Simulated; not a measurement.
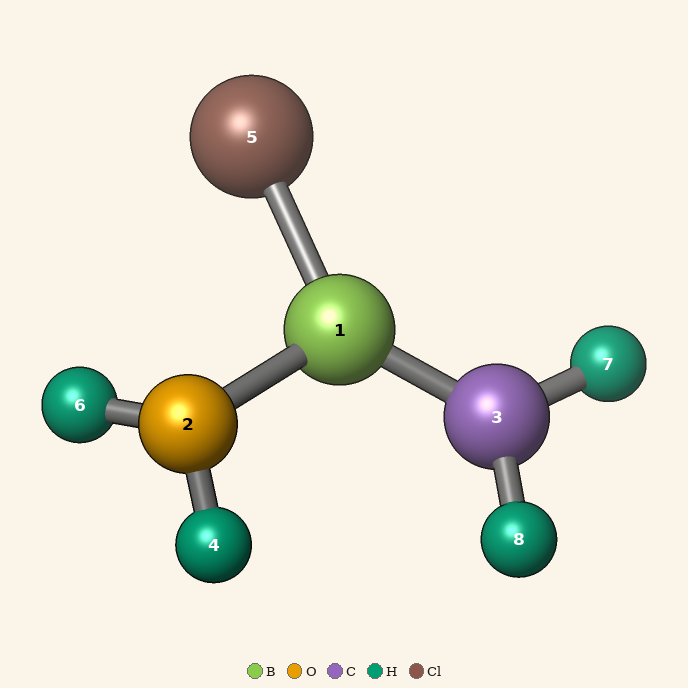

Computed geometry: PBE0-D4/def2-TZVP optimisation.

**What is the geometry at C3?**

C3 has 3 neighbours (B1 at 1.41, H7 at 1.08, H8 at 1.09 Å); the arrangement is trigonal planar.

**What is the geometry at O2?**

O2 has 3 neighbours (B1 at 1.59, H4 at 0.97, H6 at 0.97 Å); the arrangement is trigonal pyramidal.

**What is the geometry at B1?**

B1 has 3 neighbours (O2 at 1.59, C3 at 1.41, Cl5 at 1.77 Å); the arrangement is trigonal planar.

Run time: the PBE0-D4/def2-TZVP run behind this (8 atoms in its input) took 51 s on 2 threads of Arm Neoverse V2. The host was shared, and the program was a development build.
